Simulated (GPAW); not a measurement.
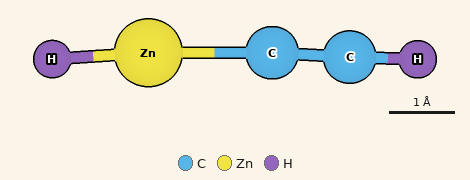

The starting structure (ball-and-stick view, seen on its broad side). Sticks mark near contacts.

# C₂H₂Zn: geometry relaxation (part 1 of 4)

The run: geometry relaxation of C₂H₂Zn, SMILES C#[C][ZnH]. Method and program: PBE/real-space grid, RKS, dispersion D3(0), scalar-relativistic datasets (GPAW 26.7.0).

The geometry comes from this level: GFN2-xTB.

**Input file (c2h2zn.py)**
```python
from ase.calculators.mixing import SumCalculator
from ase.io import read, write
from ase.optimize import LBFGSLineSearch
from dftd3.ase import DFTD3
from gpaw import GPAW

# Atomic positions
molecule = read('c2h2zn.xyz')
molecule.set_cell([14.0, 14.0, 14.0])
molecule.center()

# Calculator
gpaw_calc = GPAW(mode='fd',
                 h=0.16,
                 nbands='150%',
                 maxiter=100,
                 xc='PBE',
                 occupations={'name': 'fermi-dirac', 'width': 0.2},
                 txt='-')
molecule.calc = SumCalculator([DFTD3(method='PBE', damping='d3zero'), gpaw_calc])

opt = LBFGSLineSearch(molecule, trajectory='c2h2zn.traj')
converged = opt.run(fmax=0.05, steps=60)
print('Converged:', converged)
print(f'Final energy = {molecule.get_potential_energy():.5f} eV')
print(f'r(C1-C0) = {molecule.get_distance(1, 0):.4f} Ang')
print(f'r(H4-Zn2)               {molecule.get_distance(4, 2):.4f} Ang')
write('relaxed.xyz', molecule)
```

**File c2h2zn.xyz**
```
5

C     -1.285040     0.639040     0.651830
C     -0.307100     0.108910     0.192130
Zn     1.261650    -0.653890    -0.609970
H     -2.143850     1.085920     1.071110
H      2.474320    -1.179980    -1.305100
```

Run on 1 thread of Arm Neoverse V1, 24 GiB of memory available, shared host.

Launched with:
```bash
OMP_NUM_THREADS=1 python c2h2zn.py
```

**Log**
```
__  _  _
 | _ |_)|_||  |
 |__||  | ||/\| - 26.7.0

units:  Angstrom and eV
cores:  1
OpenMP: False

Versions:
  Python: 3.12.14
  ASE:    3.29.0
  Numpy:  2.5.5
  Scipy:  1.18.1
  Libxc:  7.0.0

        _gpaw.cpython-312-aarch64-linux-gnu.so

Input parameters:
  mode=FD(),
  h=0.16,
  maxiter=100,
  nbands='150%',
  occupations=Occupations(name='fermi-dirac', width=0.2),
  xc=XC(name='PBE')

Diagonalizing LCAO Hamiltonian
Converting LCAO to fd mode
          .---------------------------------.
         /|                                 |
        / |                                 |
       /  |                                 |
      /   |                                 |
     /    |                                 |
    /     |                                 |
   /      |                                 |
  /       |                                 |
 *        |                                 |
 |        |                                 |
 |        |       H                         |
 |        |        C                        |
 |        |          C                      |
 |        |              Zn                 |
 |        |                H                |
 |        |                                 |
 |        .---------------------------------.
 |       /                                 /
 |      /                                 /
 |     /                                 /
 |    /                                 /
 |   /                                 /
 |  /                                 /
 | /                                 /
 |/                                 /
 *---------------------------------*

Atoms  # Å, Bohr magnetons
|   | symbol |        x |        y |        z |    initial magnetic moments |
|---|--------|----------|----------|----------|-----------------------------|
| 0 |      C | 5.549725 | 7.686070 | 7.768825 | ( 0.0000,  0.0000,  0.0000) |
| 1 |      C | 6.527665 | 7.155940 | 7.309125 | ( 0.0000,  0.0000,  0.0000) |
| 2 |     Zn | 8.096415 | 6.393140 | 6.507025 | ( 0.0000,  0.0000,  0.0000) |
| 3 |      H | 4.690915 | 8.132950 | 8.188105 | ( 0.0000,  0.0000,  0.0000) |
| 4 |      H | 9.309085 | 5.867050 | 5.811895 | ( 0.0000,  0.0000,  0.0000) |

Unit cell  # Å
| periodic |         x |         y |         z |   lengths |    angles |
|----------|-----------|-----------|-----------|-----------|-----------|
|       no | 14.000000 |  0.000000 |  0.000000 | 14.000000 | 90.000000 |
|       no |  0.000000 | 14.000000 |  0.000000 | 14.000000 | 90.000000 |
|       no |  0.000000 |  0.000000 | 14.000000 | 14.000000 | 90.000000 |

Number of symmetries: 1
Symmetry operations  # r_c * U_cc + t_c -> r_c
|   | kind |            matrix            |
|---|------|------------------------------|
| 0 |  E   |  1, 0, 0,  0, 1, 0,  0, 0, 1 |

BZ-sampling:
  Number of BZ points: 1
  Number of IBZ points: 1

  Monkhorst-Pack size: [1, 1, 1]
  Monkhorst-Pack shift: [0, 0, 0]

K-points  # in reciprocal-cell coordinates
|   |                                coordinates |     weight |
|---|--------------------------------------------|------------|
| 0 | (  0.00000000,   0.00000000,   0.00000000) | 1.00000000 |

Uniform wave function grid shape: (np.int64(87), np.int64(87), np.int64(87))
Spin-components: 1 (collinear spins)
Bands:           17
Projectors:      22
Spin-degeneracy: 2
Datatype:        float64

  Storage: CPU
  Wave functions: 89_556_408 bytes (89_556_408 per core)

Parallelization:
  kpt:    1
  domain: 1
  band:   1

Density:
  Valence electrons: 22.0
  Components: 1
  Grid points: [88 88 88]
  Charge: 0.0  # |e|

Potential:
  Grid points: [88 88 88]

species:
  C:
    name:    Carbon
    Z:       6.0
    valence: 4
    core:    2
    charge:  0.0  # [|e|]
    file:    C.PBE.gz
    compensation charges:
      type: gauss
      rc: 0.20  # [Å]
      lmax: 2
    cutoffs:
      filter: 1.14  # [Å]
      core: 1.14  # [Å]
    projectors
    | kind |    occ | energy [eV] | rcut [Å] |
    |------|--------|-------------|----------|
    |   2s |  2.000 |     -13.751 |    0.635 |
    |   2p |  2.000 |      -5.284 |    0.635 |
    |    s |        |      13.461 |    0.635 |
    |    p |        |      21.927 |    0.635 |
    |    d |        |       0.000 |    0.635 |

    Using partial waves for C as LCAO basis

  Zn:
    name:    Zinc
    Z:       30.0
    valence: 12
    core:    18
    charge:  0.0  # [|e|]
    file:    Zn.PBE.gz
    compensation charges:
      type: gauss
      rc: 0.37  # [Å]
      lmax: 2
    cutoffs:
      filter: 2.14  # [Å]
      core: 2.28  # [Å]
    projectors
    | kind |    occ | energy [eV] | rcut [Å] |
    |------|--------|-------------|----------|
    |   4s |  2.000 |      -5.977 |    1.286 |
    |   4p |  0.000 |      -1.117 |    1.270 |
    |   3d | 10.000 |     -10.142 |    1.180 |
    |    s |        |      21.234 |    1.286 |
    |    p |        |      26.095 |    1.270 |
    |    d |        |      17.070 |    1.180 |

    Using partial waves for Zn as LCAO basis

  H:
    name:    Hydrogen
    Z:       1.0
    valence: 1
    core:    0
    charge:  0.0  # [|e|]
    file:    H.PBE.gz
    compensation charges:
      type: gauss
      rc: 0.15  # [Å]
      lmax: 2
    cutoffs:
      filter: 0.85  # [Å]
      core: 0.53  # [Å]
    projectors
    | kind |    occ | energy [eV] | rcut [Å] |
    |------|--------|-------------|----------|
    |   1s |  1.000 |      -6.494 |    0.476 |
    |    s |        |      20.717 |    0.476 |
    |    p |        |       0.000 |    0.476 |

    Using partial waves for H as LCAO basis

Reference energy: -50941.563208  # eV

eigensolver:
  PPCG
  Converge bands: occupied
  niter=2

density mixing:
  MSR1-Mixer
  Pratt-step length: 0.05
  Maximum mixing coefficient: 0.75
  Old densities: 10
  SVD Regularization: 0.005
  Good broyden scale: 1.0
  Trust region scale: 1.0
  Backstep threshold: 4.0
  History deletion threshold: 6.0
  Fourier metric: weight=20.0, sigma=0.015

occupation numbers:
  Fermi-Dirac:
    width: 0.2000  # eV

FastPoissonSolver using
    Stencil: 6*3+1=19 point O(h^6) finite-difference Laplacian
    FFT axes: []
    FST axes: [np.int64(0), np.int64(1), np.int64(2)]

xc functional:
  name: PBE with 2 nearest neighbor stencil
interpolation: tri-quintic # 5. degree polynomial

Initialization done in: 4.792 s

convergence criteria:
- Maximum [total energy] change in last 3 cyles: 0.0005 eV / valence electron
- Maximum integral of absolute [dens]ity change: 0.0001 electrons / valence electron
- Maximum integral of absolute [eigenst]ate change: 4e-08 eV^2 / valence electron
maximum number of iterations: 100

SCF iterations
|iter     |     time |      energy | eigst |  dens |
|---------|----------|-------------|-------|-------|
|iter:   1| 00:00:07 |  -27.542092 | +1.20 |       |
|iter:   2| 00:00:11 |  -26.758390 | -0.01 | -0.79 |
|iter:   3| 00:00:15 |  -23.264911 | +0.92 | -0.83 |
|iter:   4| 00:00:19 |  -23.110605 | +0.19 | -1.34 |
|iter:   5| 00:00:23 |  -23.087829 | -0.69 | -1.65 |
|iter:   6| 00:00:26 |  -23.084375 | -1.30 | -1.96 |
|iter:   7| 00:00:30 |  -23.083902c| -2.29 | -2.39 |
|iter:   8| 00:00:34 |  -23.084045c| -2.95 | -2.80 |
|iter:   9| 00:00:38 |  -23.084091c| -3.44 | -3.13 |
|iter:  10| 00:00:42 |  -23.084094c| -3.94 | -3.90 |
|iter:  11| 00:00:46 |  -23.084095c| -4.45 | -4.32c|
|iter:  12| 00:00:51 |  -23.084096c| -5.07 | -4.81c|
|iter:  13| 00:00:55 |  -23.084096c| -5.51 | -5.08c|
|iter:  14| 00:00:59 |  -23.084096c| -6.02 | -5.34c|
|iter:  15| 00:01:03 |  -23.084096c| -6.52 | -5.69c|
|iter:  16| 00:01:07 |  -23.084096c| -6.88 | -6.01c|
|iter:  17| 00:01:11 |  -23.084096c| -7.48c| -6.23c|

Converged in 17 steps
SCF loop duration: 66.033 s (3.884 s/step)
Energy contributions relative to reference atoms: (reference = -50941.563208)

Energy contributions:
  Kinetic:          21.355093
  Coulomb:         -23.504651
  Zero:              0.086587
  External:          0.000000
  Xc:              -21.021097
  Entropy:          -0.000057
  Spinorbit:         0.000000
  ----------------------------
  Free energy:     -23.084124
  Extrapolated:    -23.084096

dipole moment: (0.025947, -0.021227, -0.000001)  # |e|*Ang

Fermi level: -4.280
Eigenvalues  # (at kpt = [0.000, 0.000, 0.000])
| band index |      eig [eV] | occ [0-2] |
|------------|---------------|-----------|
|          0 |       -18.149 |     2.000 |
|        ... |               |           |
|          3 |       -11.646 |     2.000 |
|          4 |       -11.645 |     2.000 |
|          5 |       -11.637 |     2.000 |
|          6 |       -11.635 |     2.000 |
|          7 |        -9.281 |     2.000 |
|          8 |        -7.873 |     2.000 |
|          9 |        -6.856 |     2.000 |
|         10 |        -6.856 |     2.000 |
|         11 |        -1.707 |     0.000 |
|         12 |        -1.701 |     0.000 |
|         13 |        -0.340 |     0.000 |
|         14 |         0.157 |     0.000 |
|         15 |         0.380 |     0.000 |
|         16 |         0.391 |     0.000 |

Gap: 5.149 eV
Transition (v -> c):
  (s=0, k=0, n=10, [0.00, 0.00, 0.00]) -> (s=0, k=0, n=11, [0.00, 0.00, 0.00])
No difference between direct/indirect transitions
vacuum-level: 0.000  # V

Forces  # eV/Ang
|        x |        y |        z |
|----------|----------|----------|
| -0.82356 |  0.41725 |  0.41765 |  # C    0
|  1.97666 | -1.02280 | -0.92091 |  # C    1
| -0.82562 |  0.46841 |  0.34052 |  # Zn   2
| -0.56355 |  0.30821 |  0.25934 |  # H    3
|  0.22515 | -0.14418 | -0.07119 |  # H    4

Force computation time: 0.179  # s
                 Step     Time          Energy          fmax
LBFGSLineSearch:    0 00:01:11      -23.100650        2.414994
          .---------------------------------.
         /|                                 |
        / |                                 |
       /  |                                 |
      /   |                                 |
     /    |                                 |
    /     |                                 |
   /      |                                 |
  /       |                                 |
 *        |                                 |
 |        |                                 |
 |        |       H                         |
 |        |        C                        |
 |        |           C                     |
 |        |              Zn                 |
 |        |                H                |
 |        |                                 |
 |        .---------------------------------.
 |       /                                 /
 |      /                                 /
 |     /                                 /
 |    /                                 /
 |   /                                 /
 |  /                                 /
 | /                                 /
 |/                                 /
 *---------------------------------*

Atoms  # Å, Bohr magnetons
|   | symbol |        x |        y |        z |    initial magnetic moments |
|---|--------|----------|----------|----------|-----------------------------|
| 0 |      C | 5.537814 | 7.692105 | 7.774863 | ( 0.0000,  0.0000,  0.0000) |
| 1 |      C | 6.555977 | 7.141290 | 7.295932 | ( 0.0000,  0.0000,  0.0000) |
| 2 |     Zn | 8.084718 | 6.399781 | 6.511842 | ( 0.0000,  0.0000,  0.0000) |
| 3 |      H | 4.682859 | 8.137357 | 8.191811 | ( 0.0000,  0.0000,  0.0000) |
| 4 |      H | 9.312280 | 5.865001 | 5.810889 | ( 0.0000,  0.0000,  0.0000) |

Unit cell  # Å
| periodic |         x |         y |         z |   lengths |    angles |
|----------|-----------|-----------|-----------|-----------|-----------|
|       no | 14.000000 |  0.000000 |  0.000000 | 14.000000 | 90.000000 |
|       no |  0.000000 | 14.000000 |  0.000000 | 14.000000 | 90.000000 |
|       no |  0.000000 |  0.000000 | 14.000000 | 14.000000 | 90.000000 |

Initialization done in: 1.756 s

convergence criteria:
- Maximum [total energy] change in last 3 cyles: 0.0005 eV / valence electron
- Maximum integral of absolute [dens]ity change: 0.0001 electrons / valence electron
- Maximum integral of absolute [eigenst]ate change: 4e-08 eV^2 / valence electron
maximum number of iterations: 100

SCF iterations
|iter     |     time |      energy | eigst |  dens |
|---------|----------|-------------|-------|-------|
|iter:   1| 00:01:15 |  -24.841278 | -0.55 |       |
|iter:   2| 00:01:19 |  -24.748340 | -1.58 | -1.89 |
|iter:   3| 00:01:23 |  -24.225677 | -1.49 | -1.94 |
|iter:   4| 00:01:27 |  -23.697336 | -1.96 | -2.29 |
|iter:   5| 00:01:31 |  -23.280602 | -2.35 | -2.54 |
|iter:   6| 00:01:35 |  -23.116594 | -3.22 | -3.10 |
|iter:   7| 00:01:39 |  -23.065194 | -3.93 | -3.39 |
|iter:   8| 00:01:43 |  -23.070412 | -4.67 | -3.95 |
|iter:   9| 00:01:47 |  -23.071843c| -5.31 | -4.39c|
|iter:  10| 00:01:51 |  -23.071244c| -6.10 | -4.82c|
|iter:  11| 00:01:55 |  -23.071232c| -6.56 | -5.22c|
|iter:  12| 00:01:59 |  -23.071280c| -7.11 | -5.74c|
|iter:  13| 00:02:03 |  -23.071271c| -7.59c| -6.09c|

Converged in 13 steps
SCF loop duration: 50.337 s (3.872 s/step)
Energy contributions relative to reference atoms: (reference = -50941.563208)

Energy contributions:
  Kinetic:          16.545319
  Coulomb:         -19.699122
  Zero:              0.083856
  External:          0.000000
  Xc:              -20.001279
  Entropy:          -0.000090
  Spinorbit:         0.000000
  ----------------------------
  Free energy:     -23.071316
  Extrapolated:    -23.071271

dipole moment: (-0.007449, -0.004108, 0.015835)  # |e|*Ang

Fermi level: -4.300
Eigenvalues  # (at kpt = [0.000, 0.000, 0.000])
| band index |      eig [eV] | occ [0-2] |
|------------|---------------|-----------|
|          0 |       -18.014 |     2.000 |
|        ... |               |           |
|          3 |       -11.681 |     2.000 |
|          4 |       -11.679 |     2.000 |
|          5 |       -11.662 |     2.000 |
|          6 |       -11.661 |     2.000 |
|          7 |        -9.357 |     2.000 |
|          8 |        -7.856 |     2.000 |
|          9 |        -6.777 |     2.000 |
|         10 |        -6.777 |     2.000 |
|         11 |        -1.825 |     0.000 |
|         12 |        -1.822 |     0.000 |
|         13 |        -0.331 |     0.000 |
|         14 |         0.066 |     0.000 |
|         15 |         0.220 |     0.000 |
|         16 |         0.232 |     0.000 |
```

Run time: the GPAW run behind this (5 atoms in its input) took 14 min of wall time on one thread of Arm Neoverse V1. The machine was shared, so the time is rough.
